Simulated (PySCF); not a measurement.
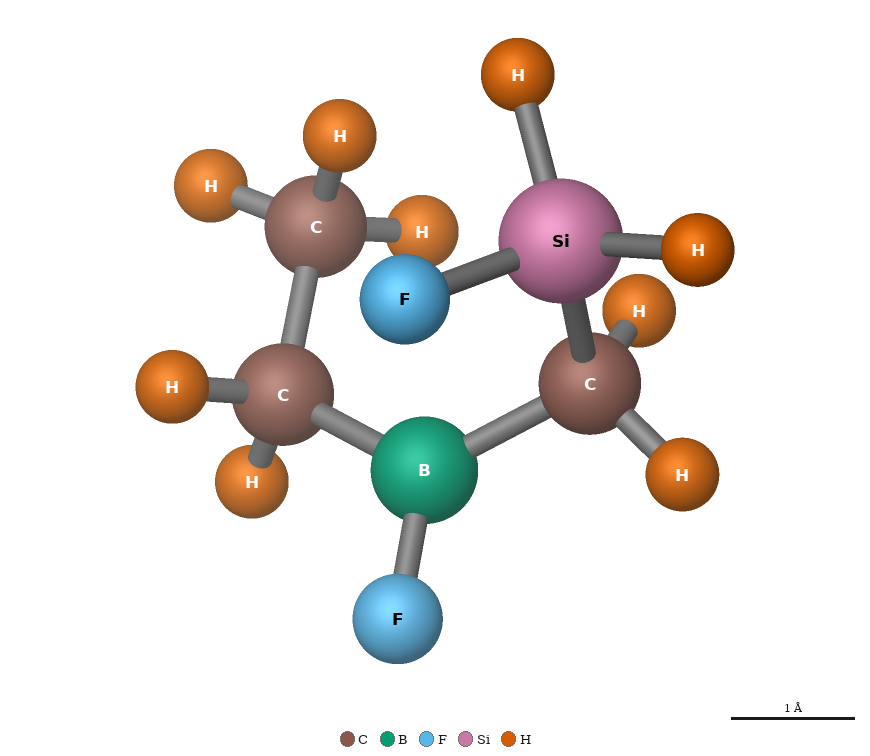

A ball-and-stick model of a molecule.

Computed geometry: GFN2-xTB optimisation. No frequency run is at hand to confirm it as a minimum.

Describe the molecule.

The molecule is C₃H₉BF₂Si. Its SMILES string is `CCB(F)C[SiH2]F`. It has no ring. Among its groups: Si–H bond. This geometry has C1 symmetry. Coordination: 3 C tetrahedral; 1 B trigonal planar; 1 Si tetrahedral.

More results for the same structure follow; atom numbers are the same in all pictures, views and colours differ.

Geometry

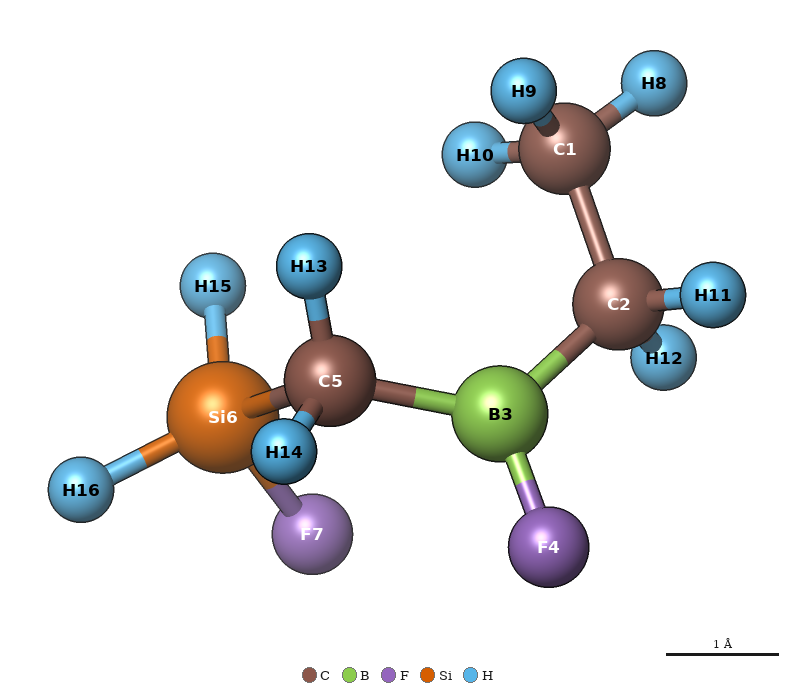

The atoms are numbered. No frequency run is at hand to confirm it as a minimum.

Give the bond lengths.

```csv
bond,length (Å),order
C1–C2,1.528,single
C1–H8,1.088,single
C1–H9,1.088,single
C1–H10,1.087,single
C2–B3,1.585,single
C2–H11,1.094,single
C2–H12,1.095,single
B3–F4,1.329,single
B3–C5,1.569,single
C5–Si6,1.906,single
C5–H13,1.088,single
C5–H14,1.090,single
Si6–F7,1.612,single
Si6–H15,1.457,single
Si6–H16,1.456,single
```

Spin–spin coupling

No frequency run is at hand to confirm it as a minimum. Properties computed with B3LYP/pcJ-1 indirect spin-spin coupling, non-relativistic, gas phase (PySCF 2.14.0). Isotopes: 11B, 13C, 19F, 1H, 29Si.

Give the spin–spin coupling constants of these pairs, with the number of bonds between them: B3/F4, C1/B3, B3/H11, Si6/H14, B3/H10, B3/H9, B3/H8, F4/H11, F4/H12.

```json
{"pair": "B3, F4", "bonds apart": "1", "J (Hz)": "−167.0"}
{"pair": "C1, B3", "bonds apart": "2", "J (Hz)": "0.8"}
{"pair": "B3, H11", "bonds apart": "2", "J (Hz)": "−6.1"}
{"pair": "Si6, H14", "bonds apart": "2", "J (Hz)": "10.2"}
{"pair": "B3, H10", "bonds apart": "3", "J (Hz)": "2.4"}
{"pair": "B3, H9", "bonds apart": "3", "J (Hz)": "2.3"}
{"pair": "B3, H8", "bonds apart": "3", "J (Hz)": "12.8"}
{"pair": "F4, H11", "bonds apart": "3", "J (Hz)": "3.7"}
{"pair": "F4, H12", "bonds apart": "3", "J (Hz)": "3.5"}
```

Density functionals are unreliable for couplings to fluorine, so those rows may be far off.

Electronic properties

No frequency run is at hand to confirm it as a minimum. Properties computed with B3LYP/pcJ-1, gas phase (PySCF 2.14.0).

Question: What is the dipole moment?

Answer: 2.56 D.

Quadrupole coupling

No frequency run is at hand to confirm it as a minimum. Electric field gradients from the ground-state density, B3LYP/pcJ-1 (PySCF 2.14.0), non-relativistic apart from any core potentials.

Give the largest field-gradient component, the quadrupole coupling constant and the asymmetry for 11B at B3 (Q = 40.59 mb), 2H at H8 (Q = 2.86 mb), 2H at H9 (Q = 2.86 mb).

| atom | V_zz (a.u.) | e²qQ/h (MHz) | η |
| --- | --- | --- | --- |
| B3 | 0.438 | 4.18 | 0.63 |
| H8 | 0.304 | 0.204 | 0.02 |
| H9 | 0.305 | 0.205 | 0.02 |

The geometry is semi-empirical. Around B, Si such bond lengths and angles can be off by a tenth of an ångström or more and by several degrees, and values that hang on the shape move with them.

Run time: the B3LYP/pcJ-1 indirect spin-spin coupling run behind this (16 atoms in its input) took 81 s of wall time on one thread of Arm Neoverse V2, with a peak memory of 1.1 GiB. The host was shared with other jobs, which can slow a run.
